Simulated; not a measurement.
# Simulated STM of Mo(110)-(2x1) missing row, part 2 of 3

What would an STM show on Mo(110)-(2x1) missing row at several biases?

Plane-wave DFT, PBE, built-in PAW (the session's first sound run).

So far, work function, upper face (eV): step 2 (relaxing the slab) 3.69.

### Step 3. Band densities for the images

This step: plane-wave DFT, PBE, built-in PAW; Tersoff-Hamann images.

In the Tersoff-Hamann model the current follows the density of the states between the Fermi level and the bias, at the tip's place. That density is a faint tail, so the mesh is dense, empty bands are added and converged tightly, and narrow windows give the spectrum.

input.yaml

```yaml
crystal:
  lattice:
    - [5.4559600438, 0.0, 0.0]
    - [0.909326674, 2.5719642299, 0.0]
    - [0.0, 0.0, 23.6821590822]
  atoms:
    - { symbol: Mo, position: [0.0, 0.0, 0.3589199773] }
    - { symbol: Mo, position: [0.5, 0.0, 0.3589199773] }
    - { symbol: Mo, position: [0.25, 0.5, 0.4529733258] }
    - { symbol: Mo, position: [0.75, 0.5, 0.4529733258] }
    - { symbol: Mo, position: [-0.0026323692, -0.0112506127, 0.5486807206] }
    - { symbol: Mo, position: [0.5026323692, 0.0112506127, 0.5486807206] }
    - { symbol: Mo, position: [0.25, 0.5, 0.6294249192] }
kpoints:
  mp_grid: { grid: [12, 24, 1] }
hamiltonian:
  xc: pbe
scf:
  occupations: { method: fermi_dirac, width: 0.05 }
  convergence: { dr2_threshold: 1.0e-09 }
  n_extra_bands: 17
efield:
  axis: 3
  dipole_correction: true
  ramp_position: 0.97
  ramp_width: 0.06
output:
  band_densities:
    - { e_range: [-0.05, 0] }
    - { e_range: [-0.4, 0] }
    - { e_range: [-1.2, 0] }
    - { e_range: [0, 0.05] }
    - { e_range: [0, 0.4] }
    - { e_range: [0, 1.2] }
    - { e_range: [-2.0, -1.8] }
    - { e_range: [-1.8, -1.6] }
    - { e_range: [-1.6, -1.4] }
    - { e_range: [-1.4, -1.2] }
    - { e_range: [-1.2, -1.0] }
    - { e_range: [-1.0, -0.8] }
    - { e_range: [-0.8, -0.6] }
    - { e_range: [-0.6, -0.4] }
    - { e_range: [-0.4, -0.2] }
    - { e_range: [-0.2, 0.0] }
    - { e_range: [0.0, 0.2] }
    - { e_range: [0.2, 0.4] }
    - { e_range: [0.4, 0.6] }
    - { e_range: [0.6, 0.8] }
    - { e_range: [0.8, 1.0] }
    - { e_range: [1.0, 1.2] }
    - { e_range: [1.2, 1.4] }
    - { e_range: [1.4, 1.6] }
    - { e_range: [1.6, 1.8] }
    - { e_range: [1.8, 2.0] }
  band_residual_tolerance: 0.0001
  dos: { projected: true, e_range: [-5, 4] }
  write_potential: true
  write_density: true
  volumetric_format: npy
```

Started as:

```console
dft run input.yaml --threads 2 --pin off --max-ram 3072MiB --backend cpu --events-out ev --progress --plain --runs-dir out
```

Numbers of over 12 decimals in the logs are rounded to 6 here.

Output:

```text
[...]
Crystal: 7 atoms, lattice volume = 332.321 Å³
Basis set: ecut = 420 eV, 6555 PW (Γ)
Bands: 66, of which v1, the nominal top of the filled ones, is band 49 counted from 1 (48 counted from 0)
Symmetry: 2 space group operations
[...]
k-points: 146 of 288
[...]
SCF iter   1: F=—  HF=-34686.358668 eV  |F-HF|=—  |Δ(HF+E_count)|=         —  Δρ=7.55e-3  dr2=2.39e0  ethr=1.77e-3  p=0.107 e·Å  D=5.82e-2 V/Å  ΔV_dip=-1.38 eV  dr2_dipole=1.20e0  V_vac-E_F(+/−)=3.54/4.92 eV  ⟨swp⟩=8.1  Hψ=43597  notcnv=0  defer=104
[...]
SCF iter  11: F=-34686.309280 eV  HF=-34686.309280 eV  |F-HF|=2.91e-11  |Δ(HF+E_count)|=   2.87e-9  Δρ=2.22e-7  dr2=4.07e-10  ethr=1.02e-12  p=0.072 e·Å  D=3.93e-2 V/Å  ΔV_dip=-0.93 eV  dr2_dipole=6.03e-11  V_vac-E_F(+/−)=3.66/4.59 eV  ⟨swp⟩=15.4  Hψ=34613  notcnv=0
SCF 1 converged in 11 iterations: F = -34686.309280 eV  dr2 = 4.07e-10
[...]
NSCF: frozen V_eff on 70 k-points
efield: sawtooth ramp at fractional position 0.9700 (kept from the solve that this one continues, or follows in the run), width 0.0600; the density the first Hamiltonian is built on has a dipole p = 0.072 e·Å; the dipole correction subtracts the counter field D = 3.93e-2 V/Å, which shifts the + side's vacuum level by -0.93 eV against the − side's; the planar-averaged density in the ramp window peaks in size at 2.2e-6 e/Å³
WARN: The output density's exchange-correlation potential varies sharply where the density is thin. Do not read a vacuum level from v_tot or v_xc, or from such a field of the output density. On a cell that repeats whose density bears no net charge and no dipole along the vacuum's axis use v_es (v_loc + v_h of the components); under efield.dipole_correction with no amplitude use v_es + v_field, which holds any externa [...]
SCF converged after 11 iterations
Free energy (F): -34686.309280 eV
[...]
Internal energy: -34686.253063 eV  (E = F + TS)
E sigma→0 (E₀):  -34686.281172 eV
Entropy (-TS):   -0.056217 eV (-8.031 meV/atom)
Fermi energy:    4.239298 eV
Dipole field:    D = 0.039250 V/Å  (p = 0.072083 e·Å, saw-weighted, corrected)
Work function:   Φ+ = 3.6592 eV   Φ− = 4.5887 eV
[...]
--- Band table (eV; the first three rows and the last of 146) ---
  k-point 0: bands = [... 45 lower, 3.4634, 3.4959, 4.0922, 4.7077, 5.0645, 5.2560, 5.5168, 5.6778, ... 13 higher]
  k-point 1: bands = [... 45 lower, 3.3786, 3.4673, 4.1000, 4.5880, 4.8955, 5.2683, 5.4177, 5.5515, ... 13 higher]
  k-point 2: bands = [... 45 lower, 3.2140, 3.3370, 4.0587, 4.3358, 4.5876, 4.9779, 5.1991, 5.3705, ... 13 higher]
  k-point 145: bands = [... 45 lower, 3.4561, 3.6088, 3.6431, 3.8138, 4.5496, 4.5584, 5.1519, 5.2772, ... 13 higher]
--- Band densities, each state counted as filled ---
  window                                       electrons  max residual (eV)  cut levels
  e_range: [-0.05, 0]                           0.312500             7.2e-6           0
  e_range: [-0.4, 0]                            2.520833             7.2e-6           0
  e_range: [-1.2, 0]                            8.368056             7.2e-6           0
  e_range: [0, 0.05]                            0.319444             1.2e-5           0
  e_range: [0, 0.4]                             3.000000             5.0e-5           0
  e_range: [0, 1.2]                             9.597222             5.0e-5           0
  e_range: [-2, -1.8]                           1.895833             3.6e-6           0
  e_range: [-1.8, -1.6]                         1.763889             3.6e-6           0
  e_range: [-1.6, -1.4]                         2.083333             3.6e-6           0
  e_range: [-1.4, -1.2]                         2.250000             3.7e-6           0
  e_range: [-1.2, -1]                           1.750000             3.4e-6           0
  e_range: [-1, -0.8]                           1.451389             3.0e-6           0
  e_range: [-0.8, -0.6]                         1.368056             3.6e-6           0
  e_range: [-0.6, -0.4]                         1.277778             3.7e-6           0
  e_range: [-0.4, -0.2]                         1.048611             3.7e-6           0
  e_range: [-0.2, 0]                            1.472222             7.2e-6           0
  e_range: [0, 0.2]                             1.416667             4.8e-5           0
  e_range: [0.2, 0.4]                           1.583333             5.0e-5           0
  e_range: [0.4, 0.6]                           1.486111             5.0e-5           0
  e_range: [0.6, 0.8]                           1.687500             4.9e-5           0
  e_range: [0.8, 1]                             1.680556             4.8e-5           0
  e_range: [1, 1.2]                             1.743056             3.5e-5           0
  e_range: [1.2, 1.4]                           2.180556             4.6e-5           0
  e_range: [1.4, 1.6]                           2.215278             3.5e-5           0
  e_range: [1.6, 1.8]                           2.715278             4.4e-5           0
  e_range: [1.8, 2]                             2.486111             3.4e-5           0
```

Elapsed: 13 min, on 2 threads of Arm Neoverse N1, shared host; peak memory 3 GiB.

This step gave:

```yaml
energy_at_zero_smearing: -34686.2812 eV
work_function_upper_face: 3.659 eV
work_function_lower_face: 4.589 eV
dipole_along_the_normal: 0.07208 e·Å
decay_constant_at_minus_0p05_v: 1.062 Å⁻¹
decay_constant_at_minus_0p4_v: 1.077 Å⁻¹
decay_constant_at_minus_1p2_v: 1.090 Å⁻¹
decay_constant_at_plus_0p05_v: 0.9600 Å⁻¹
decay_constant_at_plus_0p4_v: 0.9811 Å⁻¹
decay_constant_at_plus_1p2_v: 0.9066 Å⁻¹
step_between_the_vacuum_levels: -0.9295 eV
```

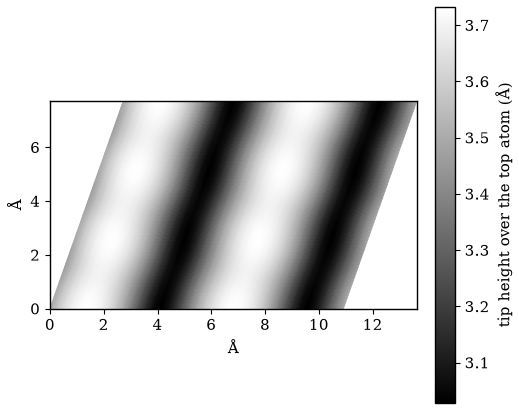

Tip height over the top atom over a1 and a2. Constant current at the density 1.511e-04 e/Å^3, sample bias +0.4 V. The cell is repeated, with its origin at the lower left corner.

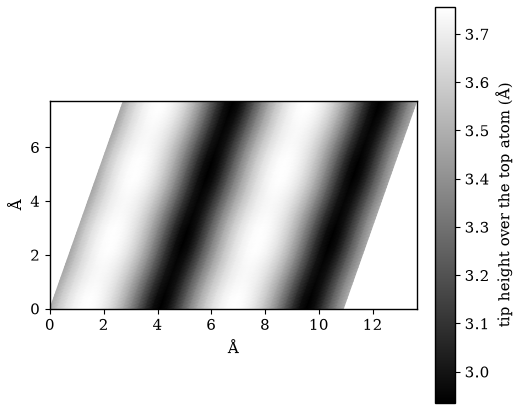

Tip height over the top atom over a1 and a2. Constant current at the density 8.540e-04 e/Å^3, sample bias +1.2 V. The cell is repeated, with its origin at the lower left corner.

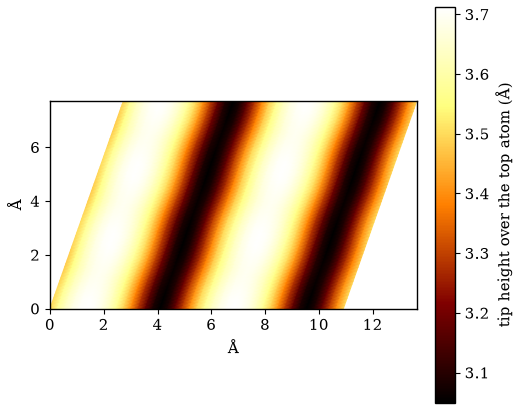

Tip height over the top atom over a1 and a2. Constant current at the density 9.302e-06 e/Å^3, sample bias -0.05 V. The cell is repeated, with its origin at the lower left corner.

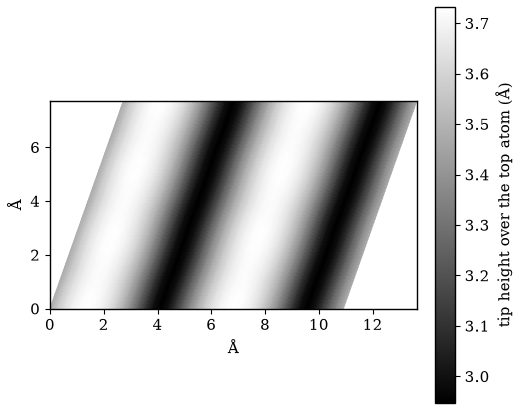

Tip height over the top atom over a1 and a2. Constant current at the density 1.892e-04 e/Å^3, sample bias -1.2 V. The cell is repeated, with its origin at the lower left corner.

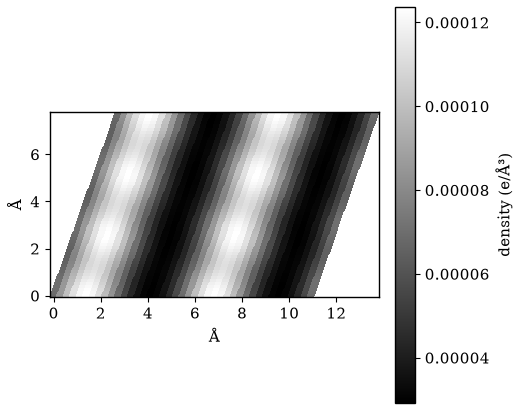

Density over a1 and a2. Constant height 3.5 Å over the top atom, sample bias -0.4 V. The cell is repeated, with its origin at the lower left corner.

Table of local density of states 4 A over the top atom by energy, zero at the Fermi level; values in e/(Å³ eV):

```
energy (eV)  mean over the cell  over Mo (atom 7)
      -1.90              1.3e-5            1.8e-5
      -1.70              1.5e-5            2.2e-5
      -1.50              1.8e-5            2.6e-5
      -1.30              3.8e-5            5.3e-5
      -1.10              9.4e-5            1.4e-4
      -0.90              3.9e-5            6.7e-5
      -0.70              3.9e-5            6.5e-5
      -0.50              2.7e-5            4.2e-5
      -0.30              4.9e-5            7.3e-5
      -0.10              7.2e-5            1.1e-4
      -0.03              6.5e-5            9.5e-5
       0.03              1.2e-4            1.7e-4
       0.10              1.0e-4            1.4e-4
       0.30              1.8e-4            2.6e-4
       0.50              1.9e-4            2.7e-4
       0.70              3.9e-4            5.9e-4
       0.90              3.5e-4            5.6e-4
       1.10              5.2e-4            7.7e-4
       1.30              8.6e-4           0.00121
       1.50              6.9e-4            9.8e-4
       1.70              4.2e-4            6.2e-4
       1.90              4.3e-4            5.9e-4
```

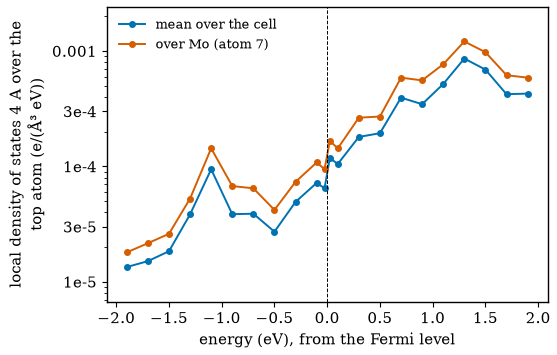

Local density of states 4 A over the top atom, plotted against energy.

States from 0 to 0.05 eV. Table of planar mean of the window's density by height over the top atom:

| height over the top atom (Å) | planar mean of the window's density (e/Å³) |
| --- | --- |
| 1.50 | 4.7e-4 |
| 1.75 | 3.3e-4 |
| 2.00 | 2.2e-4 |
| 2.25 | 1.4e-4 |
| 2.50 | 9.4e-5 |
| 2.75 | 6.1e-5 |
| 3.00 | 3.9e-5 |
| 3.25 | 2.4e-5 |
| 3.50 | 1.5e-5 |
| 3.75 | 9.5e-6 |
| 4.00 | 5.9e-6 |
| 4.25 | 3.6e-6 |
| 4.50 | 2.2e-6 |
| 4.75 | 1.4e-6 |
| 5.00 | 8.3e-7 |
| 5.25 | 5.0e-7 |
| 5.50 | 3.0e-7 |
| 5.75 | 1.8e-7 |
| 6.00 | 1.1e-7 |
| 6.25 | 6.6e-8 |
| 6.50 | 3.9e-8 |
| 6.75 | 2.3e-8 |
| 7.00 | 1.4e-8 |

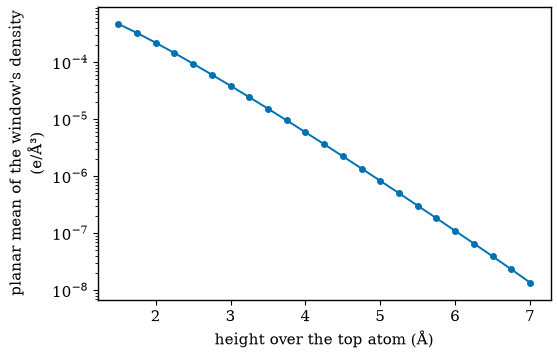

Planar mean of the window's density, plotted against height over the top atom.

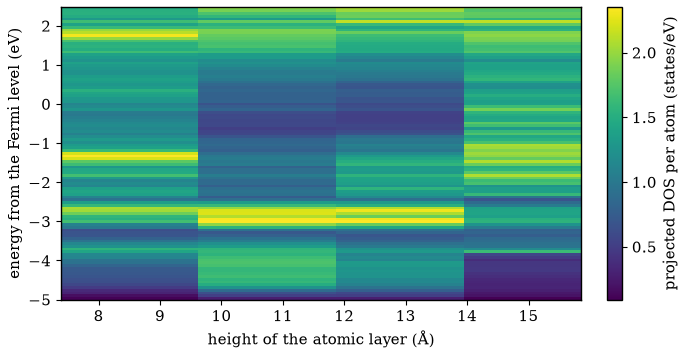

Projected DOS per atom over height of the atomic layer and energy from the Fermi level. Layers: Mo2 Mo2 Mo2 Mo from below.

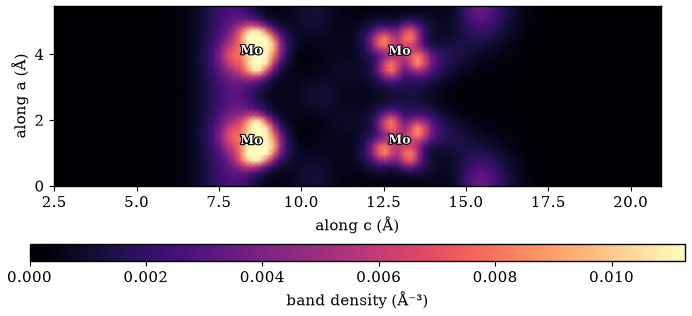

Band density in the ca plane at fractional y = 0.000, with atoms of Mo within 0.2 Å of it. The map starts off the cell's origin, so that atoms lie inside it. The far vacuum is left out of the map.

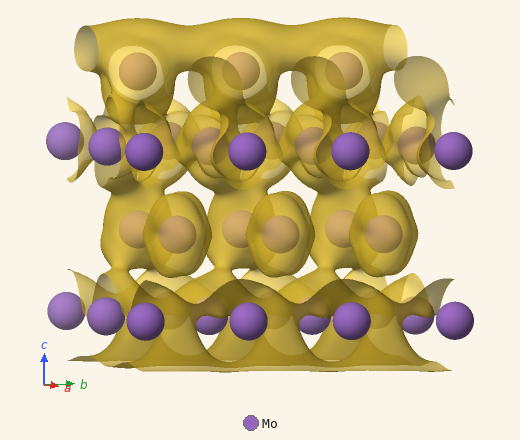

Surface of band density = 0.0019 Å⁻³, which holds about 70 % of the integral of its size. 1×3×1 cells are drawn.

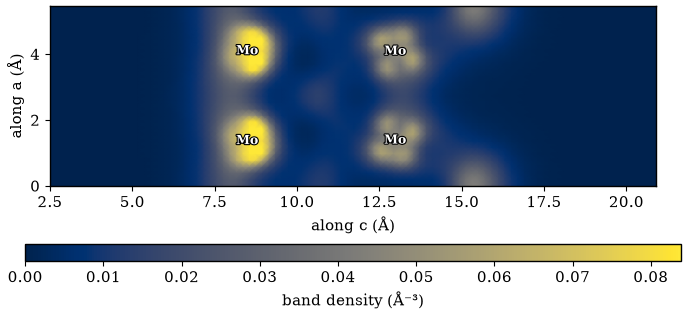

Band density in the ca plane at fractional y = 0.000, with atoms of Mo within 0.2 Å of it. The map starts off the cell's origin, so that atoms lie inside it. The far vacuum is left out of the map.

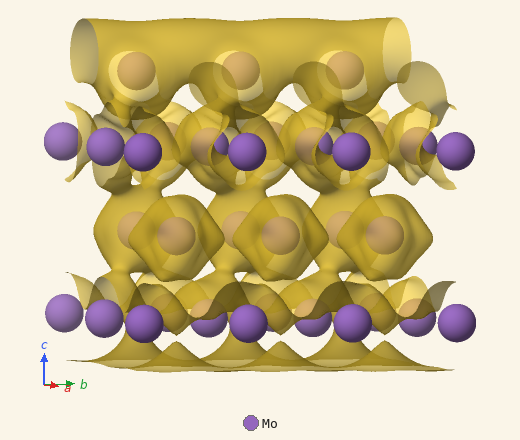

Surface of band density = 0.015 Å⁻³, which holds about 70 % of the integral of its size. 1×3×1 cells are drawn.

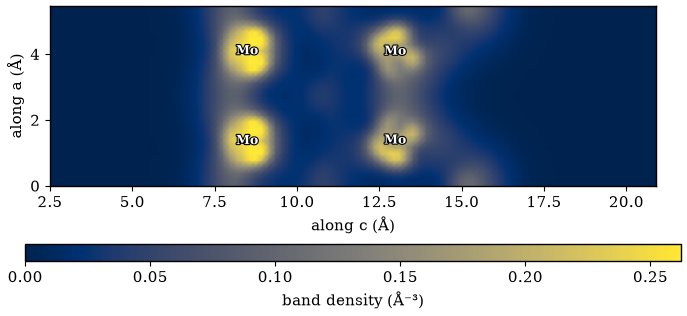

Band density in the ca plane at fractional y = 0.000, with atoms of Mo within 0.2 Å of it. The map starts off the cell's origin, so that atoms lie inside it. The far vacuum is left out of the map.

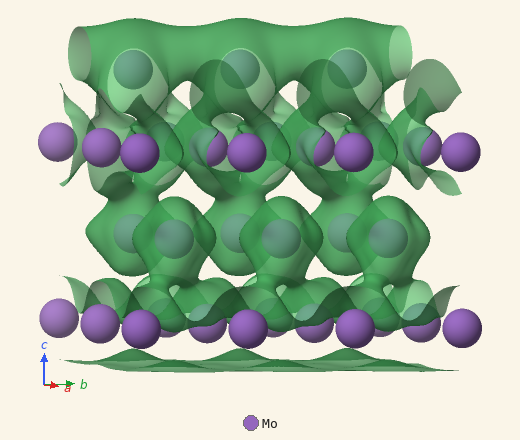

Surface of band density = 0.051 Å⁻³, which holds about 70 % of the integral of its size. 1×3×1 cells are drawn.

By hand: a state at energy E under a flat barrier decays with κ = 0.512 √(barrier in eV) Å⁻¹. For the window at +0.05 V the mean barrier is 3.66 − (+0.03) = 3.63 eV, so κ = 0.98 Å⁻¹ for states at the zone centre; the fit gives 0.96 Å⁻¹. The two agree.

Over the biases and setpoints the corrugation runs from 0.63 to 0.82 Å.

### Step 4. The same run with other settings

A run with a changed input: it repeats the earlier run that gave the images with kpoints.mp_grid.grid from [12, 24, 1] to [3, 6, 1]; its output block differs too.

input.yaml, the sections that differ from step 3:

```yaml
kpoints:
  mp_grid: { grid: [3, 6, 1] }
output:
  band_densities: [{ e_range: [-0.4, 0] }, { e_range: [0, 0.4] }]
  write_potential: true
  write_density: true
  volumetric_format: npy
# crystal, hamiltonian, scf, efield: as in step 3
```

Output:

```text
[...]
Crystal: 7 atoms, lattice volume = 332.321 Å³
Basis set: ecut = 420 eV, 6555 PW (Γ)
Bands: 66, of which v1, the nominal top of the filled ones, is band 49 counted from 1 (48 counted from 0)
Symmetry: 2 space group operations
[...]
k-points: 10 of 18
[...]
SCF iter   1: F=—  HF=-34686.371923 eV  |F-HF|=—  |Δ(HF+E_count)|=         —  Δρ=7.16e-3  dr2=1.25e0  ethr=1.77e-3  p=0.107 e·Å  D=5.82e-2 V/Å  ΔV_dip=-1.38 eV  dr2_dipole=6.08e-1  V_vac-E_F(+/−)=3.58/4.96 eV  ⟨swp⟩=8.1  Hψ=3013  notcnv=0  defer=5
[...]
SCF iter  12: F=-34686.333974 eV  HF=-34686.333974 eV  |F-HF|=7.28e-12  |Δ(HF+E_count)|=   1.19e-9  Δρ=1.62e-7  dr2=1.54e-10  ethr=1.02e-12  p=0.077 e·Å  D=4.22e-2 V/Å  ΔV_dip=-1.00 eV  dr2_dipole=8.86e-14  V_vac-E_F(+/−)=3.67/4.66 eV  ⟨swp⟩=2.2  Hψ=1137  notcnv=0
SCF 1 converged in 12 iterations: F = -34686.333974 eV  dr2 = 1.54e-10
[...]
SCF converged after 12 iterations
Free energy (F): -34686.333974 eV
[...]
Internal energy: -34686.258495 eV  (E = F + TS)
E sigma→0 (E₀):  -34686.296234 eV
Entropy (-TS):   -0.075479 eV (-10.783 meV/atom)
Fermi energy:    4.202245 eV
Dipole field:    D = 0.042162 V/Å  (p = 0.077431 e·Å, saw-weighted, corrected)
Work function:   Φ+ = 3.6650 eV   Φ− = 4.6635 eV
[...]
--- Band table (eV; the first three rows and the last of 10) ---
  k-point 0: bands = [... 45 lower, 3.4672, 3.4894, 4.0930, 4.7156, 5.0752, 5.2411, 5.5179, 5.6826, ... 13 higher]
  k-point 1: bands = [... 45 lower, 2.9926, 3.4242, 3.4711, 3.7517, 4.0411, 4.2678, 4.6875, 4.9240, ... 13 higher]
  k-point 2: bands = [... 45 lower, 3.7331, 4.0067, 4.2541, 4.4152, 4.7700, 5.2269, 5.4600, 5.6074, ... 13 higher]
  k-point 9: bands = [... 45 lower, 2.7065, 2.9716, 3.1072, 3.5291, 3.9096, 4.1335, 4.4218, 4.6510, ... 13 higher]
--- Band densities, each state counted as filled ---
  window                                       electrons  max residual (eV)  cut levels
  e_range: [-0.4, 0]                            3.333333             3.8e-6           0
  e_range: [0, 0.4]                             2.444444             1.5e-4           0
```

The job ended after 40 s (2 threads; peak memory 0.64 GiB; 61 s of CPU time).

| quantity | this run | earlier run | difference |
| --- | --- | --- | --- |
| work function, upper face (eV) | 3.665 | 3.659 | 0.0058 |
| work function, lower face (eV) | 4.664 | 4.589 | 0.075 |
| dipole along the normal (e·Å) | 0.07743 | 0.07208 | 0.0053 |
| decay constant at -0.4 V (Å⁻¹) | 1.041 | 1.077 | -0.036 |
| corrugation at -0.4 V, setpoint from 3.5 Å (Å) | 0.7285 | 0.7793 | -0.051 |
| decay constant at +0.4 V (Å⁻¹) | 1.074 | 0.9811 | 0.093 |
| corrugation at +0.4 V, setpoint from 3.5 Å (Å) | 1.069 | 0.7057 | 0.36 |

What moves beyond 0.01 in its unit (for the dipole 0.5 % and 5e-5 e·Å, for corrugations under 0.1 Å a tenth of their size): corrugation at +0.4 V, setpoint from 3.5 Å (+0.363 Å), dipole along the normal (+0.00535 e·Å), decay constant at +0.4 V (+0.0927 Å⁻¹), work function, lower face (+0.0748 eV) and corrugation at -0.4 V, setpoint from 3.5 Å (-0.0508 Å), among others.

The change shows in the results, which are not taken further.

[end of part 2 of 3]

[Logs are printed without paths, hosts, clocks, repeated set-up lines and the standing remarks that a program may print on its own settings, such as how far it seeks lower states.]

[Hosts, paths, dates, database ids (printed as entryN), source tags and the programs' standing remarks are cut or masked in the printed files.]
